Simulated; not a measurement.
# Se on Al(110): change of the work function, part 2 of 5

How does Se on the longbridge site change the work function of Al(110) as the layer fills?

Plane-wave DFT, RPBE, built-in PAW (the session's first sound run).

So far, work function, upper face (eV): step 2 (the clean slab) 3.92.

### Step 3. Adsorbate added, k-mesh 3×4×1, coverage 0.111 ML

System of this step: Se/Al(110). The cell holds 46 atoms: 45 Al and 1 Se. Cell: a = 12.150 Å, b = 8.591 Å, c = 25.200 Å, α = 90.0°, β = 90.0°, γ = 90.0°. Vacuum lies along c.

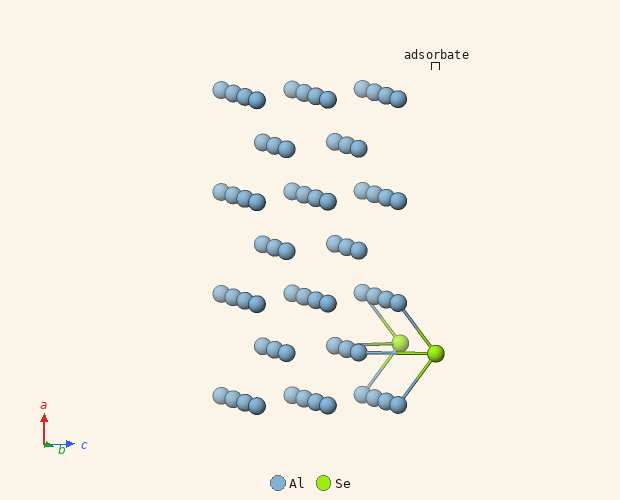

The cell of this step (aluminium light blue, selenium green). Bonds to atoms that aren't drawn are left out. Some periodic images of atoms are drawn too.

The clean slab as it ended is repeated in the plane and the adsorbate is set on one face; the cell's size fixes the coverage, and the k-mesh shrinks with it to keep the sampling density about even. Adsorbate and upper layers relax, since the dipole depends on the height.

input.yaml

```yaml
crystal:
  lattice:
    - [12.15, 0.0, 0.0]
    - [0.0, 8.5913473914, 0.0]
    - [0.0, 0.0, 25.20047635]
  atoms:
    - { symbol: Al, position: [0.0, 0.0, 0.3571361063] }
    - { symbol: Al, position: [0.1666666667, 0.1666666667, 0.4139561128] }
    - { symbol: Al, position: [0.0, 0.0, 0.4704452044] }
    - { symbol: Al, position: [0.1666666667, 0.1666666667, 0.5290770404] }
    - { symbol: Al, position: [0.0, 0.0, 0.5826467911] }
    - { symbol: Al, position: [0.0, 0.3333333333, 0.3571361063] }
    - { symbol: Al, position: [0.1666666667, 0.5, 0.4139561128] }
    - { symbol: Al, position: [0.0, 0.3333333333, 0.4704452044] }
    - { symbol: Al, position: [0.1666666667, 0.5, 0.5290770404] }
    - { symbol: Al, position: [0.0, 0.3333333333, 0.5826467911] }
    - { symbol: Al, position: [0.0, 0.6666666667, 0.3571361063] }
    - { symbol: Al, position: [0.1666666667, 0.8333333333, 0.4139561128] }
    - { symbol: Al, position: [0.0, 0.6666666667, 0.4704452044] }
    - { symbol: Al, position: [0.1666666667, 0.8333333333, 0.5290770404] }
    - { symbol: Al, position: [0.0, 0.6666666667, 0.5826467911] }
    - { symbol: Al, position: [0.3333333333, 0.0, 0.3571361063] }
    - { symbol: Al, position: [0.5, 0.1666666667, 0.4139561128] }
    - { symbol: Al, position: [0.3333333333, 0.0, 0.4704452044] }
    - { symbol: Al, position: [0.5, 0.1666666667, 0.5290770404] }
    - { symbol: Al, position: [0.3333333333, 0.0, 0.5826467911] }
    - { symbol: Al, position: [0.3333333333, 0.3333333333, 0.3571361063] }
    - { symbol: Al, position: [0.5, 0.5, 0.4139561128] }
    - { symbol: Al, position: [0.3333333333, 0.3333333333, 0.4704452044] }
    - { symbol: Al, position: [0.5, 0.5, 0.5290770404] }
    - { symbol: Al, position: [0.3333333333, 0.3333333333, 0.5826467911] }
    - { symbol: Al, position: [0.3333333333, 0.6666666667, 0.3571361063] }
    - { symbol: Al, position: [0.5, 0.8333333333, 0.4139561128] }
    - { symbol: Al, position: [0.3333333333, 0.6666666667, 0.4704452044] }
    - { symbol: Al, position: [0.5, 0.8333333333, 0.5290770404] }
    - { symbol: Al, position: [0.3333333333, 0.6666666667, 0.5826467911] }
    - { symbol: Al, position: [0.6666666667, 0.0, 0.3571361063] }
    - { symbol: Al, position: [0.8333333333, 0.1666666667, 0.4139561128] }
    - { symbol: Al, position: [0.6666666667, 0.0, 0.4704452044] }
    - { symbol: Al, position: [0.8333333333, 0.1666666667, 0.5290770404] }
    - { symbol: Al, position: [0.6666666667, 0.0, 0.5826467911] }
    - { symbol: Al, position: [0.6666666667, 0.3333333333, 0.3571361063] }
    - { symbol: Al, position: [0.8333333333, 0.5, 0.4139561128] }
    - { symbol: Al, position: [0.6666666667, 0.3333333333, 0.4704452044] }
    - { symbol: Al, position: [0.8333333333, 0.5, 0.5290770404] }
    - { symbol: Al, position: [0.6666666667, 0.3333333333, 0.5826467911] }
    - { symbol: Al, position: [0.6666666667, 0.6666666667, 0.3571361063] }
    - { symbol: Al, position: [0.8333333333, 0.8333333333, 0.4139561128] }
    - { symbol: Al, position: [0.6666666667, 0.6666666667, 0.4704452044] }
    - { symbol: Al, position: [0.8333333333, 0.8333333333, 0.5290770404] }
    - { symbol: Al, position: [0.6666666667, 0.6666666667, 0.5826467911] }
    - { symbol: Se, position: [0.1666666667, 0.0, 0.6428638937] }
kpoints:
  mp_grid: { grid: [3, 4, 1] }
hamiltonian:
  xc: rpbe
scf:
  occupations: { method: fermi_dirac, width: 0.1 }
  convergence: { dr2_threshold: 1.0e-08 }
efield:
  axis: 3
  dipole_correction: true
  ramp_position: 0.97
  ramp_width: 0.06
relax:
  f_tol: 0.02
  max_steps: 60
  constraints:
    - { sites: [0, 1, 5, 6, 10, 11, 15, 16, 20, 21, 25, 26, 30, 31, 35, 36, 40, 41] }
output:
  bader: true
  write_potential: true
  write_density: true
  volumetric_format: npy
```

Started as:

```bash
$ dft run input.yaml --threads 4 --pin off --max-ram 6144MiB --backend cpu --events-out ev --progress --plain --runs-dir out
```

Numbers of over 12 decimals in the logs are rounded to 6 here.

Output:

```text
[...]
Crystal: 46 atoms, lattice volume = 2630.548 Å³
Basis set: ecut = 420 eV, 51405 PW (Γ), exchange–correlation on 180×120×360 points (8 copies of the dense FFT grid, shifted against one another)
Bands: 122, of which v1, the nominal top of the filled ones, is band 76 counted from 1 (75 counted from 0)
Symmetry: 4 space group operations
[...]
k-points: 6 of 12
[...]
SCF iter   1: F=—  HF=-29784.809984 eV  |F-HF|=—  |Δ(HF+E_count)|=         —  Δρ=1.50e-3  dr2=9.88e-2  ethr=1.77e-3  p=-0.163 e·Å  D=-1.12e-2 V/Å  ΔV_dip=0.28 eV  dr2_dipole=9.17e-5  V_vac-E_F(+/−)=4.20/3.91 eV  ⟨swp⟩=8.5  Hψ=4274  notcnv=0  defer=7
[...]
SCF iter   8: F=-29784.804878 eV  HF=-29784.804878 eV  |F-HF|=2.19e-8  |Δ(HF+E_count)|=   1.14e-7  Δρ=2.93e-7  dr2=3.68e-9  ethr=6.62e-12  p=-0.158 e·Å  D=-1.08e-2 V/Å  ΔV_dip=0.27 eV  dr2_dipole=3.81e-13  V_vac-E_F(+/−)=4.25/3.97 eV  ⟨swp⟩=11.2  Hψ=4927  notcnv=0
SCF 1 converged in 8 iterations: F = -29784.804878 eV  dr2 = 3.68e-9
[...]
relax step   1: F+E_penalty+E_count = -29784.80487785 eV  Δ(F+E_penalty+E_count) = +0.000e0 eV  max|allowed force component| = 3.313e-1 eV/Å  Δτ_max = 0.0000 Å  (8 SCF iters, accepted)
[...]
SCF iter   8: F=-29784.994618 eV  HF=-29784.994618 eV  |F-HF|=1.62e-8  |Δ(HF+E_count)|=   1.09e-7  Δρ=2.77e-7  dr2=4.61e-9  ethr=6.62e-12  p=-0.204 e·Å  D=-1.40e-2 V/Å  ΔV_dip=0.35 eV  dr2_dipole=4.73e-11  V_vac-E_F(+/−)=4.33/3.98 eV  ⟨swp⟩=11.0  Hψ=5092  notcnv=0
SCF 2 converged in 8 iterations: F = -29784.994618 eV  dr2 = 4.61e-9
relax step   2: F+E_penalty+E_count = -29784.99461764 eV  Δ(F+E_penalty+E_count) = -1.897e-1 eV  max|allowed force component| = 3.676e-1 eV/Å  Δτ_max = 0.1946 Å  (8 SCF iters, accepted)
SCF iter   1: F=—  HF=-29785.150749 eV  |F-HF|=—  |Δ(HF+E_count)|=         —  Δρ=1.75e-3  dr2=1.51e-1  ethr=1.30e-3  p=-0.204 e·Å  D=-1.40e-2 V/Å  ΔV_dip=0.35 eV  dr2_dipole=1.60e-3  V_vac-E_F(+/−)=4.33/3.98 eV  ⟨swp⟩=3.5  Hψ=2150  notcnv=0  defer=31
[...]
SCF iter   8: F=-29785.129554 eV  HF=-29785.129554 eV  |F-HF|=1.19e-8  |Δ(HF+E_count)|=   6.29e-8  Δρ=2.07e-7  dr2=2.14e-9  ethr=6.62e-12  p=-0.233 e·Å  D=-1.60e-2 V/Å  ΔV_dip=0.40 eV  dr2_dipole=3.59e-11  V_vac-E_F(+/−)=4.38/3.97 eV  ⟨swp⟩=10.8  Hψ=4752  notcnv=0
SCF 3 converged in 8 iterations: F = -29785.129554 eV  dr2 = 2.14e-9
relax step   3: F+E_penalty+E_count = -29785.12955396 eV  Δ(F+E_penalty+E_count) = -1.349e-1 eV  max|allowed force component| = 1.742e-1 eV/Å  Δτ_max = 0.1953 Å  (8 SCF iters, accepted)
[...]
relax step   4: F+E_penalty+E_count = -29785.17685327 eV  Δ(F+E_penalty+E_count) = -4.730e-2 eV  max|allowed force component| = 2.822e-1 eV/Å  Δτ_max = 0.1956 Å  (8 SCF iters, accepted)
[...]
relax step   5: F+E_penalty+E_count = -29785.18466938 eV  Δ(F+E_penalty+E_count) = -7.816e-3 eV  max|allowed force component| = 4.535e-2 eV/Å  Δτ_max = 0.0782 Å  (8 SCF iters, accepted)
[...]
relax step   6: F+E_penalty+E_count = -29785.18798004 eV  Δ(F+E_penalty+E_count) = -3.311e-3 eV  max|allowed force component| = 2.130e-2 eV/Å  Δτ_max = 0.0341 Å  (7 SCF iters, accepted)
SCF iter   1: F=—  HF=-29785.187593 eV  |F-HF|=—  |Δ(HF+E_count)|=         —  Δρ=3.62e-5  dr2=1.22e-4  ethr=6.30e-7  p=-0.260 e·Å  D=-1.79e-2 V/Å  ΔV_dip=0.45 eV  dr2_dipole=1.02e-5  V_vac-E_F(+/−)=4.41/3.96 eV  ⟨swp⟩=2.0  Hψ=1381  notcnv=0  defer=27
[...]
SCF iter   6: F=-29785.188127 eV  HF=-29785.188127 eV  |F-HF|=3.15e-9  |Δ(HF+E_count)|=   3.14e-8  Δρ=9.30e-8  dr2=4.39e-10  ethr=6.62e-12  p=-0.261 e·Å  D=-1.79e-2 V/Å  ΔV_dip=0.45 eV  dr2_dipole=2.07e-11  V_vac-E_F(+/−)=4.42/3.96 eV  ⟨swp⟩=9.8  Hψ=4383  notcnv=0
SCF 7 converged in 6 iterations: F = -29785.188127 eV  dr2 = 4.39e-10
relax step   7: F+E_penalty+E_count = -29785.18812704 eV  Δ(F+E_penalty+E_count) = -1.470e-4 eV  max|allowed force component| = 1.720e-3 eV/Å  Δτ_max = 0.0040 Å  (6 SCF iters, accepted)
NSCF: frozen V_eff on 6 k-points
[...]
SCF converged after 6 iterations
Free energy (F): -29785.188127 eV
[...]
Internal energy: -29784.563753 eV  (E = F + TS)
E sigma→0 (E₀):  -29784.875940 eV
Entropy (-TS):   -0.624374 eV (-13.573 meV/atom)
Fermi energy:    -0.551269 eV
Dipole field:    D = -0.017929 V/Å  (p = -0.260642 e·Å, saw-weighted, corrected)
Work function:   Φ+ = 4.4160 eV   Φ− = 3.9642 eV
[...]
--- Forces (eV/Å), atoms counted from 1 ---
  atom   1  Al    -0.04893957     0.00000000     0.19745777
  atom   2  Al     0.00000000    -0.06392399    -0.20670227
  atom   3  Al    -0.00019992     0.00000000     0.00065169
  atom   4  Al     0.00000000    -0.00140399     0.00027927
  atom   5  Al     0.00008155     0.00000000    -0.00084822
  atom   6  Al    -0.01394946    -0.07998509     0.16658218
  atom   7  Al     0.00000000     0.00000000    -0.16770376
  atom   8  Al    -0.00015615    -0.00052207    -0.00018588
  atom   9  Al     0.00000000     0.00000000     0.00025746
  atom  10  Al    -0.00049750    -0.00172004     0.00161341
  atom  11  Al    -0.01394946     0.07998509     0.16658218
  atom  12  Al     0.00000000     0.06392399    -0.20670227
  atom  13  Al    -0.00015615     0.00052207    -0.00018588
  atom  14  Al     0.00000000     0.00140399     0.00027927
  atom  15  Al    -0.00049750     0.00172004     0.00161341
  atom  16  Al     0.04893957     0.00000000     0.19745777
  atom  17  Al     0.05883514    -0.03295412    -0.14546633
  atom  18  Al     0.00019992     0.00000000     0.00065169
  atom  19  Al    -0.00034098    -0.00001862    -0.00022053
  atom  20  Al    -0.00008155     0.00000000    -0.00084822
  atom  21  Al     0.01394946    -0.07998509     0.16658218
  atom  22  Al     0.10859287     0.00000000    -0.11952317
  atom  23  Al     0.00015615    -0.00052207    -0.00018588
  atom  24  Al    -0.00027861     0.00000000    -0.00004267
  atom  25  Al     0.00049750    -0.00172004     0.00161341
  atom  26  Al     0.01394946     0.07998509     0.16658218
  atom  27  Al     0.05883514     0.03295412    -0.14546633
  atom  28  Al     0.00015615     0.00052207    -0.00018588
  atom  29  Al    -0.00034098     0.00001862    -0.00022053
  atom  30  Al     0.00049750     0.00172004     0.00161341
  atom  31  Al     0.00000000     0.00000000     0.07880771
  atom  32  Al    -0.05883514    -0.03295412    -0.14546633
  atom  33  Al     0.00000000     0.00000000    -0.00139146
  atom  34  Al     0.00034098    -0.00001862    -0.00022053
  atom  35  Al     0.00000000     0.00000000     0.00069014
  atom  36  Al     0.00000000     0.01120000     0.13034499
  atom  37  Al    -0.10859287     0.00000000    -0.11952317
  atom  38  Al     0.00000000    -0.00050771    -0.00136321
  atom  39  Al     0.00027861     0.00000000    -0.00004267
  atom  40  Al     0.00000000    -0.00035497    -0.00011590
  atom  41  Al     0.00000000    -0.01120000     0.13034499
  atom  42  Al    -0.05883514     0.03295412    -0.14546633
  atom  43  Al     0.00000000     0.00050771    -0.00136321
  atom  44  Al     0.00034098     0.00001862    -0.00022053
  atom  45  Al     0.00000000     0.00035497    -0.00011590
  atom  46  Se     0.00000000     0.00000000    -0.00023984
  max |Σ_I F_I| component: 1.18e-5 eV/Å
--- Band table (eV; the first three rows and the last of 6) ---
  k-point 0: bands = [... 72 lower, -1.0354, -0.9464, -0.9310, -0.8096, -0.8008, -0.4105, -0.3601, -0.3212, ... 42 higher]
  k-point 1: bands = [... 72 lower, -0.7473, -0.6399, -0.3466, -0.3358, -0.2493, -0.2297, -0.0840, -0.0774, ... 42 higher]
  k-point 2: bands = [... 72 lower, -0.8971, -0.8784, -0.7228, -0.7136, -0.7075, -0.6240, -0.5436, 0.1430, ... 42 higher]
  k-point 5: bands = [... 72 lower, -0.7602, -0.6959, -0.2781, -0.0853, 0.0474, 0.1047, 0.1066, 0.1554, ... 42 higher]
--- Relaxed structure (7 steps of the walk, 7 accepted, 0 SCFs on fresh bases) ---
  F+E_penalty+E_count = -29785.18812704 eV   max|allowed force component| = 1.720e-3 eV/Å
  atoms:
    - { symbol: Al, position: [1.666665959832375e-11, 0.0, 0.357136] }
    - { symbol: Al, position: [0.166667, 0.166667, 0.413956] }
    - { symbol: Al, position: [-0.00157674, 0.0, 0.471646] }
    - { symbol: Al, position: [0.166667, 0.169911, 0.524403] }
    - { symbol: Al, position: [0.033395, 0.0, 0.594535] }
    - { symbol: Al, position: [1.666665959832375e-11, 0.3333333333, 0.357136] }
    - { symbol: Al, position: [0.166667, 0.5, 0.413956] }
    - { symbol: Al, position: [-0.0017702, 0.332055, 0.469412] }
    - { symbol: Al, position: [0.166667, 0.5, 0.526050] }
    - { symbol: Al, position: [0.00364774, 0.333325, 0.580854] }
    - { symbol: Al, position: [1.666665959832375e-11, 0.6666666667, 0.357136] }
    - { symbol: Al, position: [0.166667, 0.8333333333, 0.413956] }
    - { symbol: Al, position: [-0.0017702, 0.667945, 0.469412] }
    - { symbol: Al, position: [0.166667, 0.830089, 0.524403] }
    - { symbol: Al, position: [0.00364774, 0.666675, 0.580854] }
    - { symbol: Al, position: [0.333333, 0.0, 0.357136] }
    - { symbol: Al, position: [0.500000, 0.166667, 0.413956] }
    - { symbol: Al, position: [0.334910, 0.0, 0.471646] }
    - { symbol: Al, position: [0.494056, 0.162406, 0.531354] }
    - { symbol: Al, position: [0.299939, 0.0, 0.594535] }
    - { symbol: Al, position: [0.333333, 0.3333333333, 0.357136] }
    - { symbol: Al, position: [0.500000, 0.5, 0.413956] }
    - { symbol: Al, position: [0.335104, 0.332055, 0.469412] }
    - { symbol: Al, position: [0.499560, 0.5, 0.528004] }
    - { symbol: Al, position: [0.329686, 0.333325, 0.580854] }
    - { symbol: Al, position: [0.333333, 0.6666666667, 0.357136] }
    - { symbol: Al, position: [0.500000, 0.8333333333, 0.413956] }
    - { symbol: Al, position: [0.335104, 0.667945, 0.469412] }
    - { symbol: Al, position: [0.494056, 0.837594, 0.531354] }
    - { symbol: Al, position: [0.329686, 0.666675, 0.580854] }
    - { symbol: Al, position: [0.666667, 0.0, 0.357136] }
    - { symbol: Al, position: [0.833333, 0.166667, 0.413956] }
    - { symbol: Al, position: [0.666667, 0.0, 0.470196] }
    - { symbol: Al, position: [0.839277, 0.162406, 0.531354] }
    - { symbol: Al, position: [0.666667, 0.0, 0.581229] }
    - { symbol: Al, position: [0.666667, 0.3333333333, 0.357136] }
    - { symbol: Al, position: [0.833333, 0.5, 0.413956] }
    - { symbol: Al, position: [0.666667, 0.329798, 0.470426] }
    - { symbol: Al, position: [0.833773, 0.5, 0.528004] }
    - { symbol: Al, position: [0.666667, 0.332728, 0.580720] }
    - { symbol: Al, position: [0.666667, 0.6666666667, 0.357136] }
    - { symbol: Al, position: [0.833333, 0.8333333333, 0.413956] }
    - { symbol: Al, position: [0.666667, 0.670202, 0.470426] }
    - { symbol: Al, position: [0.839277, 0.837594, 0.531354] }
    - { symbol: Al, position: [0.666667, 0.667272, 0.580720] }
    - { symbol: Se, position: [0.166667, 0.0, 0.667185] }
--- Bader charges: 46 sites ---
  site symbol  charge [e]  shift [e]
     0     Al      0.0486     0.0000
     1     Al     -0.0089     0.0000
     2     Al     -0.0292     0.0000
     3     Al     -0.1098     0.0005
     4     Al      0.7217     0.0006
     5     Al      0.0633     0.0001
     6     Al     -0.0357     0.0000
     7     Al     -0.0806     0.0004
     8     Al     -0.0084     0.0000
     9     Al      0.0089     0.0002
    10     Al      0.0633     0.0001
    11     Al     -0.0089     0.0000
    12     Al     -0.0806     0.0004
    13     Al     -0.1098     0.0005
    14     Al      0.0089     0.0002
    15     Al      0.0486     0.0000
    16     Al     -0.0329     0.0000
    17     Al     -0.0291     0.0000
    18     Al      0.0574     0.0000
    19     Al      0.7217     0.0006
    20     Al      0.0633     0.0001
    21     Al     -0.0224     0.0000
    22     Al     -0.0806     0.0004
    23     Al      0.0409     0.0000
    24     Al      0.0089     0.0002
    25     Al      0.0633     0.0001
    26     Al     -0.0329     0.0000
    27     Al     -0.0806     0.0004
    28     Al      0.0574     0.0000
    29     Al      0.0089     0.0002
    30     Al      0.0461     0.0000
    31     Al     -0.0329     0.0000
    32     Al     -0.0879     0.0003
    33     Al      0.0574     0.0000
    34     Al      0.0421     0.0003
    35     Al      0.0543     0.0001
    36     Al     -0.0224     0.0000
    37     Al     -0.0879     0.0004
    38     Al      0.0409     0.0000
    39     Al      0.0234     0.0003
    40     Al      0.0543     0.0001
    41     Al     -0.0329     0.0000
    42     Al     -0.0879     0.0004
    43     Al      0.0574     0.0000
    44     Al      0.0233     0.0003
    45     Se     -1.2820     0.0002
  estimated error of the sums over rays = 6.3e-4 e
```

The job ended after 7.2 min (4 threads of Arm Neoverse V2, shared host; peak memory 5 GiB; 28 min of CPU time).

The steps of the relaxation:

```csv
step,energy less that of the first step (eV),largest force component (eV/Å)
1,0.0000,0.3313
2,-0.1897,0.3676
3,-0.3247,0.1742
4,-0.3720,0.2822
5,-0.3798,0.0453
6,-0.3831,0.0213
7,-0.3832,0.0017
```

Forces are held to the 4 operations that the run works with; a distortion that breaks them can't arise in this run.

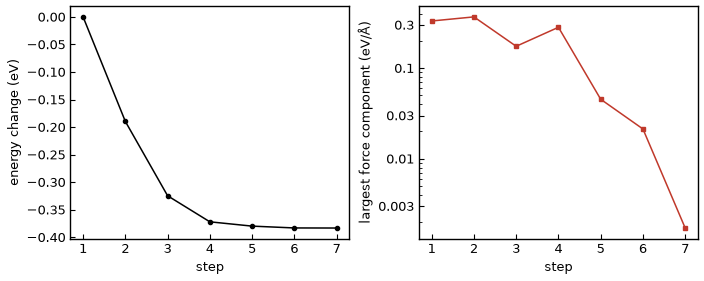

Energy and largest force along the relaxation.

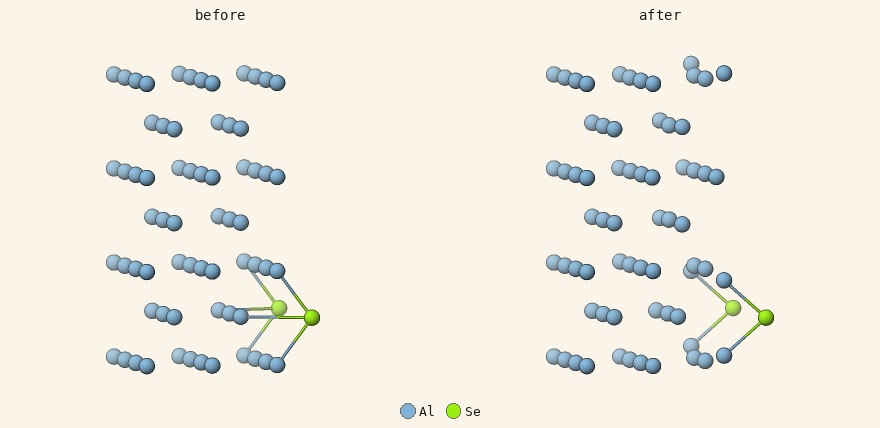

The structure before and after the relaxation, drawn at the same scale. Bonds to atoms that aren't drawn are left out.

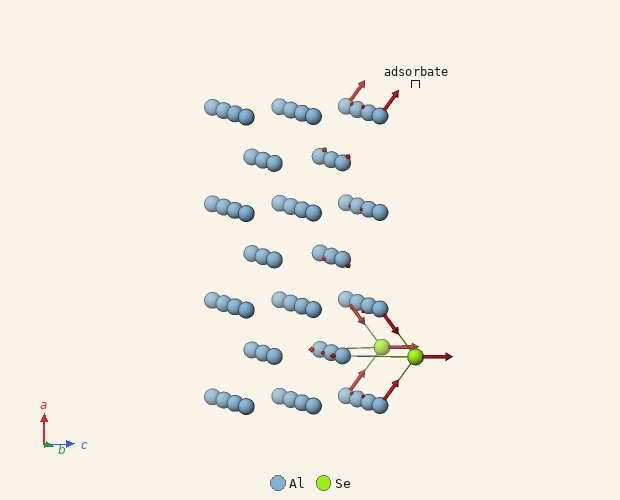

Displacements in the relaxation, exaggerated; the longest in the cell stands for 0.61 Å. Bonds to atoms that aren't drawn are left out. Some periodic images of atoms are drawn too.

The atoms that moved most (Å):

```csv
atom,dx,dy,dz,length
Se46,0.000,0.000,0.613,0.613
Al5,0.406,0.000,0.300,0.504
Al20,-0.406,0.000,0.300,0.504
Al14,0.000,-0.028,-0.118,0.121
Al4,0.000,0.028,-0.118,0.121
Al44,0.072,0.037,0.057,0.099
Al34,0.072,-0.037,0.057,0.099
Al29,-0.072,0.037,0.057,0.099
```

Numbers from this step:

- energy at zero smearing: -29784.8759 eV
- work function, upper face: 4.416 eV
- work function, lower face: 3.964 eV
- dipole along the normal: -0.2606 e·Å
- step between the vacuum levels: 0.4518 eV

Running mean over 1.432 Å of the planar mean; the ramp of the sawtooth is left out. Table of electron's electrostatic potential energy less the Fermi level by z:

| z (Å) | electron's electrostatic potential energy less the Fermi level (eV) |
| --- | --- |
| 4 | 3.96 |
| 5 | 3.96 |
| 6 | 3.93 |
| 7 | 3.56 |
| 8 | 0.661 |
| 9 | -3.61 |
| 10 | -4.62 |
| 11 | -4.72 |
| 12 | -4.58 |
| 13 | -4.56 |
| 14 | -4.65 |
| 15 | -2.57 |
| 16 | 1.62 |
| 17 | 3.36 |
| 18 | 4.13 |
| 19 | 4.40 |
| 20 | 4.41 |
| 21 | 4.42 |
| 22 | 4.42 |

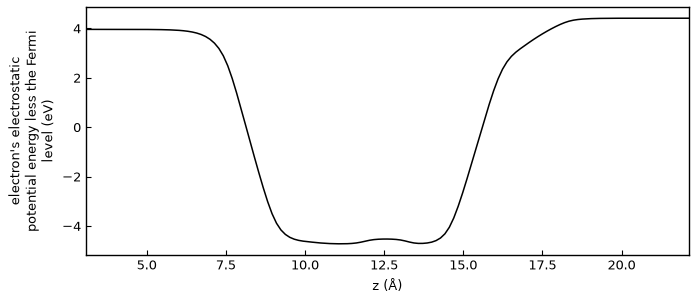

Electron's electrostatic potential energy less the Fermi level, plotted against z.

The relaxation took 7 steps and lowered the energy by 0.38 eV; the largest force on the free atoms ends at 0.0017 eV/Å.

The covered face has 4.42 eV, +0.50 eV against the clean one; the bare back face has moved by +0.05 eV, a measure of how thin the slab is.

(Part 2 of 5 ends here.)

[Logs are printed without paths, hosts, clocks, repeated set-up lines and the standing remarks that a program may print on its own settings, such as how far it seeks lower states.]

[Hosts, paths, dates, database ids (printed as entryN), source tags and the programs' standing remarks are cut or masked in the printed files.]

[Maps of the electrostatic potential energy from the program leave out the sawtooth potential of an applied field or a dipole correction, so their vacuum need not be flat; planar profiles and work functions include it.]
